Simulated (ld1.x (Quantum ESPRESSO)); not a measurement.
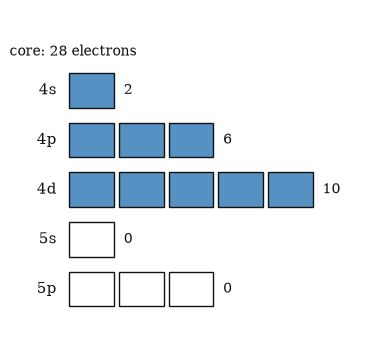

Figure 1. The valence shells of the reference configuration: a box for each of the 2l + 1 orbitals, shaded by the share of the shell that is filled, with the electron count at the right.

Pseudopotential generation: Ag (part 1 of 2)

System: silver (Ag, Z = 47), core [Ar] 3d10, reference valence 4s2 4p6 4d10 5s0 5p0 (an ion of charge +1), valence charge 19.
Method: TM potential, PBE, fully relativistic, made with ld1.x (Quantum ESPRESSO) 7.5.

### Input file
```
 &input
   title='Ag', zed=47., rel=2, dft='PBE', iswitch=3,
   config='[Kr] 4d10 5s0 5p0', rel_dist='average',
   nld=5, rlderiv=1.80, eminld=-10.0, emaxld=5.0, deld=0.04
 /
 &inputp
   pseudotype=2, tm=.true., lloc=0,
   nlcc=.true., new_core_ps=.true., rcore=0.90,
   file_pseudopw='Ag.UPF', file_wfcaegen='ae.wfc', file_wfcncgen='nc.wfc', file_beta='beta', file_chi='chi'
 /
3
4P  2  1   6.00   0.00  1.05  1.05  0.0
4D  3  2  10.00   0.00  1.65  1.65  0.0
4S  1  0   2.00   0.00  1.15  1.15  0.0
 &test
   configts(1)='4s2 4p6 4d10 5s0 5p0'
 /
```

### Input of the test run
```
 &input
   title='Ag', zed=47., rel=2, dft='PBE', iswitch=2,
   config='[Kr] 4d10 5s0 5p0', rel_dist='average'
 /
 &test
   file_pseudo='Ag.UPF', nconf=8,
   configts(1)='4s2 4p6 4d10 5s0 5p0',
   configts(2)='4s2 4p6 4d10 5s1 5p0',
   configts(3)='4s2 4p6 4d9 5s0 5p0',
   configts(4)='4s2 4p6 4d8 5s0 5p0',
   configts(5)='4s2 4p6 4d10 5s0.5 5p0',
   configts(6)='4s2 4p6 4d9 5s2 5p0',
   configts(7)='4s2 4p6 4d10 5s0 5p1',
   configts(8)='4s2 4p6 4d7 5s0 5p0'
 /
```

Hardware: 1 CPU thread, shared host.

Command:
```bash
ld1.x < Ag.in > Ag.out
```

### Output
```
     Program LD1 v.7.5
     --------------------------- All-electron run ----------------------------

     Ag
     dirac relativistic calculation

     atomic number is 47.00
     dft =PBE   lsd =0 sic =0 latt =0  beta=0.20 tr2=1.0E-14
     Exchange-correlation= PBE
                           (   1   4   3   4   0   0   0)
     mesh =1237 r(mesh) =  99.46963 a.u. xmin = -7.00 dx = 0.01250
     1 Ry =  13.60569312 eV, c = 137.03599908

     n l j   nl                  e(Ry)          e(Ha)          e(eV)
     Spin orbit split results
     1 0 0.5 1S 1( 2.00)     -1861.2626      -930.6313    -25323.7681
     2 0 0.5 2S 1( 2.00)      -274.4770      -137.2385     -3734.4502
     2 1 0.5 2P 1( 2.00)      -255.1038      -127.5519     -3470.8633
     2 1 1.5 2P 1( 4.00)      -242.2172      -121.1086     -3295.5325
     3 0 0.5 3S 1( 2.00)       -50.8095       -25.4047      -691.2984
     3 1 0.5 3P 1( 2.00)       -43.1043       -21.5521      -586.4633
     3 1 1.5 3P 1( 4.00)       -40.8301       -20.4151      -555.5223
     4 0 0.5 4S 1( 2.00)        -7.5863        -3.7931      -103.2168
     4 1 0.5 4P 1( 2.00)        -5.1663        -2.5831       -70.2909
     4 1 1.5 4P 1( 4.00)        -4.7934        -2.3967       -65.2175
     3 2 1.5 3D 1( 4.00)       -27.1935       -13.5968      -369.9870
     3 2 2.5 3D 1( 6.00)       -26.7356       -13.3678      -363.7568
     4 2 1.5 4D 1( 4.00)        -1.1746        -0.5873       -15.9807
     4 2 2.5 4D 1( 6.00)        -1.1329        -0.5665       -15.4144
     5 0 0.5 5S 1( 0.00)        -0.8295        -0.4148       -11.2862
     5 1 0.5 5P 1( 0.00)        -0.4760        -0.2380        -6.4769
     5 1 1.5 5P 1( 0.00)        -0.4569        -0.2284        -6.2163
     Averaged results
     1 0     1S 1( 2.00)     -1861.2626      -930.6313    -25323.7681
     2 0     2S 1( 2.00)      -274.4770      -137.2385     -3734.4502
     2 1     2P 1( 6.00)      -246.5127      -123.2563     -3353.9761
     3 0     3S 1( 2.00)       -50.8095       -25.4047      -691.2984
     3 1     3P 1( 6.00)       -41.5882       -20.7941      -565.8360
     4 0     4S 1( 2.00)        -7.5863        -3.7931      -103.2168
     4 1     4P 1( 6.00)        -4.9177        -2.4588       -66.9086
     3 2     3D 1(10.00)       -26.9188       -13.4594      -366.2488
     4 2     4D 1(10.00)        -1.1496        -0.5748       -15.6409
     5 0     5S 1( 0.00)        -0.8295        -0.4148       -11.2862
     5 1     5P 1( 0.00)        -0.4633        -0.2316        -6.3032

     final scf error:  6.1E-15 reached in  29 iterations

     Etot =  -10633.917417 Ry,   -5316.958708 Ha, -144681.817070 eV

     Ekin =   11128.928283 Ry,    5564.464142 Ha,  151416.783012 eV
     Encl =  -25762.018023 Ry,  -12881.009011 Ha, -350510.111444 eV
     Eh   =    4297.725546 Ry,    2148.862773 Ha,   58473.534907 eV
     Exc  =    -298.553224 Ry,    -149.276612 Ha,   -4062.023546 eV

     normalization and overlap integrals

     s(1S/1S) =  1.000000  <r> =   0.0311  <r2> =    0.0013  r(max) =   0.0202
     s(2S/2S) =  1.000000  <r> =   0.1345  <r2> =    0.0214  r(max) =   0.1136
     s(2P/2P) =  1.000000  <r> =   0.1141  <r2> =    0.0160  r(max) =   0.0885
     s(2P/2P) =  1.000000  <r> =   0.1192  <r2> =    0.0173  r(max) =   0.0930
     s(3S/3S) =  1.000000  <r> =   0.3683  <r2> =    0.1553  r(max) =   0.3328
     s(3P/3P) =  1.000000  <r> =   0.3600  <r2> =    0.1508  r(max) =   0.3206
     s(3P/3P) =  1.000000  <r> =   0.3709  <r2> =    0.1598  r(max) =   0.3287
     s(4S/4S) =  1.000000  <r> =   0.9127  <r2> =    0.9446  r(max) =   0.8186
     s(4P/4P) =  1.000000  <r> =   0.9803  <r2> =    1.1024  r(max) =   0.8606
     s(4P/4P) =  1.000000  <r> =   1.0120  <r2> =    1.1754  r(max) =   0.8824
     s(3D/3D) =  1.000000  <r> =   0.3437  <r2> =    0.1409  r(max) =   0.2725
     s(3D/3D) =  1.000000  <r> =   0.3472  <r2> =    0.1436  r(max) =   0.2759
     s(4D/4D) =  1.000000  <r> =   1.3744  <r2> =    2.3136  r(max) =   1.0252
     s(4D/4D) =  1.000000  <r> =   1.3965  <r2> =    2.3924  r(max) =   1.0381
     s(5S/5S) =  1.000000  <r> =   2.8281  <r2> =    9.1188  r(max) =   2.3687
     s(5P/5P) =  1.000000  <r> =   3.6313  <r2> =   15.1493  r(max) =   3.0037
     s(5P/5P) =  1.000000  <r> =   3.7451  <r2> =   16.0921  r(max) =   3.1185

     ------------------------ End of All-electron run ------------------------

     --------------------- Generating NC pseudopotential ---------------------

      Generating local pot.: lloc=0, matching radius rcloc =   1.1500

      Computing core charge for nlcc:

       r > 0.90 : true rho core
      Core charge pseudized with two Bessel functions
      Integrated core pseudo-charge :   3.47

     Fully relativistic calculation: |psi|^2

     Wfc 4P LC norm =  0.99961793 SC norm =  0.00038176 missing  0.00000031

     Wfc 4P LC norm =  0.99963806 SC norm =  0.00036065 missing  0.00000129

     Wfc 4D LC norm =  0.99978898 SC norm =  0.00021097 missing  0.00000006

     Wfc 4D LC norm =  0.99979460 SC norm =  0.00019765 missing  0.00000774

      Wfc   4P  rcut= 1.051  Using Troullier-Martins method

      Wfc   4P  rcut= 1.051  Using Troullier-Martins method

      Wfc   4D  rcut= 1.648  Using Troullier-Martins method

      Wfc   4D  rcut= 1.648  Using Troullier-Martins method

     ------------------- End of pseudopotential generation -------------------

     --------------------------- All-electron run ----------------------------

     Ag
     dirac relativistic calculation

     atomic number is 47.00
     dft =PBE   lsd =0 sic =0 latt =0  beta=0.20 tr2=1.0E-14
     Exchange-correlation= PBE
                           (   1   4   3   4   0   0   0)
     mesh =1237 r(mesh) =  99.46963 a.u. xmin = -7.00 dx = 0.01250
     1 Ry =  13.60569312 eV, c = 137.03599908

     n l j   nl                  e(Ry)          e(Ha)          e(eV)
     Spin orbit split results
     1 0 0.5 1S 1( 2.00)     -1861.2626      -930.6313    -25323.7681
     2 0 0.5 2S 1( 2.00)      -274.4770      -137.2385     -3734.4502
     2 1 0.5 2P 1( 2.00)      -255.1038      -127.5519     -3470.8633
     2 1 1.5 2P 1( 4.00)      -242.2172      -121.1086     -3295.5325
     3 0 0.5 3S 1( 2.00)       -50.8095       -25.4047      -691.2984
     3 1 0.5 3P 1( 2.00)       -43.1043       -21.5521      -586.4633
     3 1 1.5 3P 1( 4.00)       -40.8301       -20.4151      -555.5223
     4 0 0.5 4S 1( 2.00)        -7.5863        -3.7931      -103.2168
     4 1 0.5 4P 1( 2.00)        -5.1663        -2.5831       -70.2909
     4 1 1.5 4P 1( 4.00)        -4.7934        -2.3967       -65.2175
     3 2 1.5 3D 1( 4.00)       -27.1935       -13.5968      -369.9870
     3 2 2.5 3D 1( 6.00)       -26.7356       -13.3678      -363.7568
     4 2 1.5 4D 1( 4.00)        -1.1746        -0.5873       -15.9807
     4 2 2.5 4D 1( 6.00)        -1.1329        -0.5665       -15.4144
     5 0 0.5 5S 1( 0.00)        -0.8295        -0.4148       -11.2862
     5 1 0.5 5P 1( 0.00)        -0.4760        -0.2380        -6.4769
     5 1 1.5 5P 1( 0.00)        -0.4569        -0.2284        -6.2163
     Averaged results
     1 0     1S 1( 2.00)     -1861.2626      -930.6313    -25323.7681
     2 0     2S 1( 2.00)      -274.4770      -137.2385     -3734.4502
     2 1     2P 1( 6.00)      -246.5127      -123.2563     -3353.9761
     3 0     3S 1( 2.00)       -50.8095       -25.4047      -691.2984
     3 1     3P 1( 6.00)       -41.5882       -20.7941      -565.8360
     4 0     4S 1( 2.00)        -7.5863        -3.7931      -103.2168
     4 1     4P 1( 6.00)        -4.9177        -2.4588       -66.9086
     3 2     3D 1(10.00)       -26.9188       -13.4594      -366.2488
     4 2     4D 1(10.00)        -1.1496        -0.5748       -15.6409
     5 0     5S 1( 0.00)        -0.8295        -0.4148       -11.2862
     5 1     5P 1( 0.00)        -0.4633        -0.2316        -6.3032

     final scf error:  6.1E-15 reached in  29 iterations

     Etot =  -10633.917417 Ry,   -5316.958708 Ha, -144681.817070 eV

     Ekin =   11128.928283 Ry,    5564.464142 Ha,  151416.783012 eV
     Encl =  -25762.018023 Ry,  -12881.009011 Ha, -350510.111444 eV
     Eh   =    4297.725546 Ry,    2148.862773 Ha,   58473.534907 eV
     Exc  =    -298.553224 Ry,    -149.276612 Ha,   -4062.023546 eV

     normalization and overlap integrals

     s(1S/1S) =  1.000000  <r> =   0.0311  <r2> =    0.0013  r(max) =   0.0202
     s(2S/2S) =  1.000000  <r> =   0.1345  <r2> =    0.0214  r(max) =   0.1136
     s(2P/2P) =  1.000000  <r> =   0.1141  <r2> =    0.0160  r(max) =   0.0885
     s(2P/2P) =  1.000000  <r> =   0.1192  <r2> =    0.0173  r(max) =   0.0930
     s(3S/3S) =  1.000000  <r> =   0.3683  <r2> =    0.1553  r(max) =   0.3328
     s(3P/3P) =  1.000000  <r> =   0.3600  <r2> =    0.1508  r(max) =   0.3206
     s(3P/3P) =  1.000000  <r> =   0.3709  <r2> =    0.1598  r(max) =   0.3287
     s(4S/4S) =  1.000000  <r> =   0.9127  <r2> =    0.9446  r(max) =   0.8186
     s(4P/4P) =  1.000000  <r> =   0.9803  <r2> =    1.1024  r(max) =   0.8606
     s(4P/4P) =  1.000000  <r> =   1.0120  <r2> =    1.1754  r(max) =   0.8824
     s(3D/3D) =  1.000000  <r> =   0.3437  <r2> =    0.1409  r(max) =   0.2725
     s(3D/3D) =  1.000000  <r> =   0.3472  <r2> =    0.1436  r(max) =   0.2759
     s(4D/4D) =  1.000000  <r> =   1.3744  <r2> =    2.3136  r(max) =   1.0252
     s(4D/4D) =  1.000000  <r> =   1.3965  <r2> =    2.3924  r(max) =   1.0381
     s(5S/5S) =  1.000000  <r> =   2.8281  <r2> =    9.1188  r(max) =   2.3687
     s(5P/5P) =  1.000000  <r> =   3.6313  <r2> =   15.1493  r(max) =   3.0037
     s(5P/5P) =  1.000000  <r> =   3.7451  <r2> =   16.0921  r(max) =   3.1185

     ------------------------ End of All-electron run ------------------------

     Computing logarithmic derivative in   1.81053
     Computing logarithmic derivative in   1.81053
     Computing the partial wave expansion
       no projector for channel:   0
     R is outside the sphere for l=    1 j= 0.50
     R is outside the sphere for l=    1 j= 1.50
     R is outside the sphere for l=    2 j= 1.50
     R is outside the sphere for l=    2 j= 2.50

     ---------------------- Testing the pseudopotential ----------------------

     Ag
     dirac relativistic calculation

     atomic number is 47.00   valence charge is 19.00
     dft =PBE   lsd =0 sic =0 latt =0  beta=0.20 tr2=1.0E-14
     mesh =1237 r(mesh) =  99.46963 xmin = -7.00 dx = 0.01250

     n l  j  nl             e AE (Ry)       e PS (Ry)    De AE-PS (Ry)
     1 0 0.5 4S   1( 2.00)       -7.58630       -7.58634        0.00004
     2 1 0.5 4P   1( 2.00)       -5.16629       -5.16629        0.00000
     2 1 1.5 4P   1( 4.00)       -4.79340       -4.79354        0.00015
     3 2 1.5 4D   1( 4.00)       -1.17456       -1.17455       -0.00001
     3 2 2.5 4D   1( 6.00)       -1.13293       -1.13295        0.00001
     2 0 0.5 5S   1( 0.00)       -0.82952       -0.85572        0.02620  !
     3 1 0.5 5P   1( 0.00)       -0.47604       -0.48095        0.00490
     3 1 1.5 5P   1( 0.00)       -0.45689       -0.46326        0.00638  !

     eps = 3.0E-15  iter = 20

     Etot =  -10633.917417 Ry,   -5316.958708 Ha, -144681.817070 eV
     Etotps =  -300.488507 Ry,    -150.244254 Ha,   -4088.354414 eV

     Ekin =     106.888256 Ry,      53.444128 Ha,    1454.288807 eV
     Encl =    -604.688472 Ry,    -302.344236 Ha,   -8227.205786 eV
     Ehrt =     244.269952 Ry,     122.134976 Ha,    3323.462010 eV
     Ecxc =     -37.536335 Ry,     -18.768167 Ha,    -510.707851 eV
     (Ecc =      -7.714100 Ry,      -3.857050 Ha,    -104.955678 eV)
     Epseu=      -9.421908 Ry,      -4.710954 Ha,    -128.191593 eV

     ---------------------- End of pseudopotential test ----------------------
```

### Output of the test run (extracts)
```
     ---------------------- Testing the pseudopotential ----------------------

     Ag
     dirac relativistic calculation

     atomic number is 47.00   valence charge is 19.00
     dft =PBE   lsd =0 sic =0 latt =0  beta=0.20 tr2=1.0E-14
     mesh =1237 r(mesh) =  99.46963 xmin = -7.00 dx = 0.01250

     n l  j  nl             e AE (Ry)       e PS (Ry)    De AE-PS (Ry)
     1 0 0.5 4S   1( 2.00)       -7.58630       -7.58634        0.00004
     2 1 0.5 4P   1( 2.00)       -5.16629       -5.16629        0.00000
     2 1 1.5 4P   1( 4.00)       -4.79340       -4.79354        0.00015
     3 2 1.5 4D   1( 4.00)       -1.17456       -1.17455       -0.00001
     3 2 2.5 4D   1( 6.00)       -1.13293       -1.13295        0.00001
     2 0 0.5 5S   1( 0.00)       -0.82952       -0.85572        0.02620  !
     3 1 0.5 5P   1( 0.00)       -0.47604       -0.48095        0.00490
     3 1 1.5 5P   1( 0.00)       -0.45689       -0.46326        0.00638  !

     eps = 4.7E-15  iter = 19

     Etot =  -10633.917417 Ry,   -5316.958708 Ha, -144681.817070 eV
     Etotps =  -300.488508 Ry,    -150.244254 Ha,   -4088.354423 eV

     Ekin =     106.888255 Ry,      53.444127 Ha,    1454.288791 eV
     Encl =    -604.688472 Ry,    -302.344236 Ha,   -8227.205782 eV
     Ehrt =     244.269952 Ry,     122.134976 Ha,    3323.462009 eV
     Ecxc =     -37.536335 Ry,     -18.768167 Ha,    -510.707850 eV
     (Ecc =      -7.714100 Ry,      -3.857050 Ha,    -104.955678 eV)
     Epseu=      -9.421908 Ry,      -4.710954 Ha,    -128.191590 eV

     ---------------------- End of pseudopotential test ----------------------

     ---------------------- Testing the pseudopotential ----------------------

     Ag
     dirac relativistic calculation

     atomic number is 47.00   valence charge is 19.00
     dft =PBE   lsd =0 sic =0 latt =0  beta=0.20 tr2=1.0E-14
     mesh =1237 r(mesh) =  99.46963 xmin = -7.00 dx = 0.01250

     n l  j  nl             e AE (Ry)       e PS (Ry)    De AE-PS (Ry)
     1 0 0.5 4S   1( 2.00)       -6.98194       -6.96834       -0.01360  !
     2 1 0.5 4P   1( 2.00)       -4.56013       -4.54727       -0.01286  !
     2 1 1.5 4P   1( 4.00)       -4.18645       -4.17398       -0.01246  !
     3 2 1.5 4D   1( 4.00)       -0.57197       -0.56096       -0.01101  !
     3 2 2.5 4D   1( 6.00)       -0.53105       -0.52017       -0.01088  !
     2 0 0.5 5S   1( 1.00)       -0.32382       -0.33737        0.01355  !
     3 1 0.5 5P   1( 0.00)       -0.05984       -0.05788       -0.00195
     3 1 1.5 5P   1( 0.00)       -0.05179       -0.05041       -0.00137

     eps = 4.2E-15  iter = 14

     Etot =  -10634.487715 Ry,   -5317.243857 Ha, -144689.576367 eV
     Etotps =  -301.078507 Ry,    -150.539253 Ha,   -4096.381770 eV
     dEtot_ae =      -0.570298 Ry
     dEtot_ps =      -0.589999 Ry,   Delta E=       0.019701 Ry

     Ekin =     106.487178 Ry,      53.243589 Ha,    1448.831868 eV
     Encl =    -616.089023 Ry,    -308.044512 Ha,   -8382.318189 eV
     Ehrt =     255.704530 Ry,     127.852265 Ha,    3479.037369 eV
     Ecxc =     -37.884867 Ry,     -18.942434 Ha,    -515.449881 eV
     (Ecc =      -7.714100 Ry,      -3.857050 Ha,    -104.955678 eV)
     Epseu=      -9.296324 Ry,      -4.648162 Ha,    -126.482937 eV

     ---------------------- End of pseudopotential test ----------------------

     ---------------------- Testing the pseudopotential ----------------------

     Ag
     dirac relativistic calculation

     atomic number is 47.00   valence charge is 19.00
     dft =PBE   lsd =0 sic =0 latt =0  beta=0.20 tr2=1.0E-14
     mesh =1237 r(mesh) =  99.46963 xmin = -7.00 dx = 0.01250

     n l  j  nl             e AE (Ry)       e PS (Ry)    De AE-PS (Ry)
     1 0 0.5 4S   1( 2.00)       -8.63861       -8.63663       -0.00198
     2 1 0.5 4P   1( 2.00)       -6.20899       -6.20745       -0.00154
     2 1 1.5 4P   1( 4.00)       -5.83177       -5.83056       -0.00120
     3 2 1.5 4D   1( 3.60)       -2.15042       -2.14963       -0.00079
     3 2 2.5 4D   1( 5.40)       -2.10507       -2.10436       -0.00072
     2 0 0.5 5S   1( 0.00)       -1.52803       -1.56746        0.03943  !
     3 1 0.5 5P   1( 0.00)       -1.07709       -1.08714        0.01005  !
     3 1 1.5 5P   1( 0.00)       -1.04418       -1.05784        0.01365  !

     eps = 2.9E-15  iter = 20

     Etot =  -10632.291987 Ry,   -5316.145993 Ha, -144659.701964 eV
     Etotps =  -298.863379 Ry,    -149.431689 Ha,   -4066.243414 eV
     dEtot_ae =       1.625430 Ry
     dEtot_ps =       1.625129 Ry,   Delta E=       0.000301 Ry

     Ekin =     104.960889 Ry,      52.480445 Ha,    1428.065646 eV
     Encl =    -584.233472 Ry,    -292.116736 Ha,   -7948.901331 eV
     Ehrt =     226.400282 Ry,     113.200141 Ha,    3080.332755 eV
     Ecxc =     -36.567153 Ry,     -18.283576 Ha,    -497.521459 eV
     (Ecc =      -7.714100 Ry,      -3.857050 Ha,    -104.955678 eV)
     Epseu=      -9.423925 Ry,      -4.711962 Ha,    -128.219026 eV

     ---------------------- End of pseudopotential test ----------------------

     ---------------------- Testing the pseudopotential ----------------------

     Ag
     dirac relativistic calculation

     atomic number is 47.00   valence charge is 19.00
     dft =PBE   lsd =0 sic =0 latt =0  beta=0.20 tr2=1.0E-14
     mesh =1237 r(mesh) =  99.46963 xmin = -7.00 dx = 0.01250

     n l  j  nl             e AE (Ry)       e PS (Ry)    De AE-PS (Ry)
     1 0 0.5 4S   1( 2.00)       -9.82189       -9.81661       -0.00528  !
     2 1 0.5 4P   1( 2.00)       -7.37845       -7.37416       -0.00429
     2 1 1.5 4P   1( 4.00)       -6.99495       -6.99127       -0.00368
     3 2 1.5 4D   1( 3.20)       -3.24374       -3.24112       -0.00262
     3 2 2.5 4D   1( 4.80)       -3.19453       -3.19208       -0.00245
     2 0 0.5 5S   1( 0.00)       -2.31003       -2.36592        0.05588  !
     3 1 0.5 5P   1( 0.00)       -1.77482       -1.79177        0.01695  !
     3 1 1.5 5P   1( 0.00)       -1.72811       -1.75196        0.02385  !

     eps = 7.6E-15  iter = 15

     Etot =  -10629.632025 Ry,   -5314.816013 Ha, -144623.511345 eV
     Etotps =  -296.204949 Ry,    -148.102475 Ha,   -4030.073639 eV
     dEtot_ae =       4.285392 Ry
     dEtot_ps =       4.283559 Ry,   Delta E=       0.001833 Ry

     Ekin =     102.150430 Ry,      51.075215 Ha,    1389.827398 eV
     Encl =    -561.026010 Ry,    -280.513005 Ha,   -7633.147731 eV
     Ehrt =     207.452673 Ry,     103.726336 Ha,    2822.537405 eV
     Ecxc =     -35.419642 Ry,     -17.709821 Ha,    -481.908779 eV
     (Ecc =      -7.714100 Ry,      -3.857050 Ha,    -104.955678 eV)
     Epseu=      -9.362399 Ry,      -4.681200 Ha,    -127.381932 eV

     ---------------------- End of pseudopotential test ----------------------
```

(Continued in part 2.) Outcome of the run: generated; the Bessel test doesn't meet the 4d5/2 level.

Time and hardware: the run behind this took 1.6 s of wall time on one thread (processor not recorded).
